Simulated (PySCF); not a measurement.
System: C$_{7}$H$_{14}$ (SMILES C=C(C)CC(C)C).

The calculation's input:

```
{"job": {"kind": "nmr", "xc": "PBE0", "basis": "pcSseg-1"}, "charge": 0, "multiplicity": 1}
C      1.489443     1.948590    -0.253319
C      1.315830     0.666680     0.026156
C      2.259136    -0.387876    -0.469668
C      0.165898     0.182599     0.864822
C     -0.849182    -0.661300     0.076799
C     -1.943760    -1.168316     1.012639
C     -1.455499     0.151382    -1.063361
H      0.812093     2.705998     0.103307
H      2.316847     2.295385    -0.849869
H      1.758017    -1.044785    -1.180011
H      3.116944     0.060369    -0.964257
H      2.612115    -1.002179     0.357967
H     -0.354381     1.039302     1.297972
H      0.558790    -0.423694     1.686169
H     -0.331791    -1.528548    -0.346461
H     -1.518532    -1.766531     1.815869
H     -2.655324    -1.785086     0.467960
H     -2.482485    -0.332639     1.454765
H     -2.164296    -0.452169    -1.626331
H     -1.978856     1.020357    -0.669975
H     -0.679926     0.499407    -1.741641
```

Command:

```sh
OMP_NUM_THREADS=1 python probes_run.py task.json out
```

Geometry: GFN2-xTB.

Level of theory: PBE0/pcSseg-1, SCF density, gas phase, non-relativistic (PySCF).

Q: Predict the electron density and electron localisation function between the atoms.

A: C–C (1.32 Å): ρ is about 2.3 e/Å³ halfway; the ELF peaks at about 0.95 between the atoms: a multiple bond.
C–H (1.08 Å): the density is about 2 e/Å³ at the midpoint; the ELF climbs to about 1 towards the hydrogen, as it does in any bond to H: an ordinary covalent bond to hydrogen.
C–C (1.50 Å): ρ is about 1.7 e/Å³ halfway; the ELF peaks at about 0.95 between the atoms, as expected for a shared electron pair.

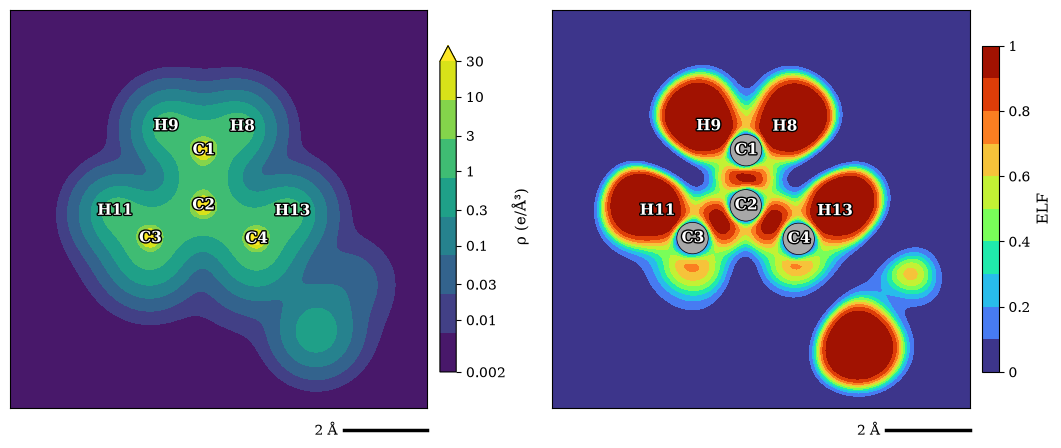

Computed electron density and electron localisation function on the plane of atoms C2, C1 and H8, in this order. Grey discs cover the atomic cores in the ELF map. 

Cost: the PBE0/pcSseg-1 NMR shielding run behind this (21 atoms in its input) took 53 s on one thread of Intel Xeon Platinum 8259CL, with a peak memory of 0.93 GiB. The host was shared, so the time is rough.
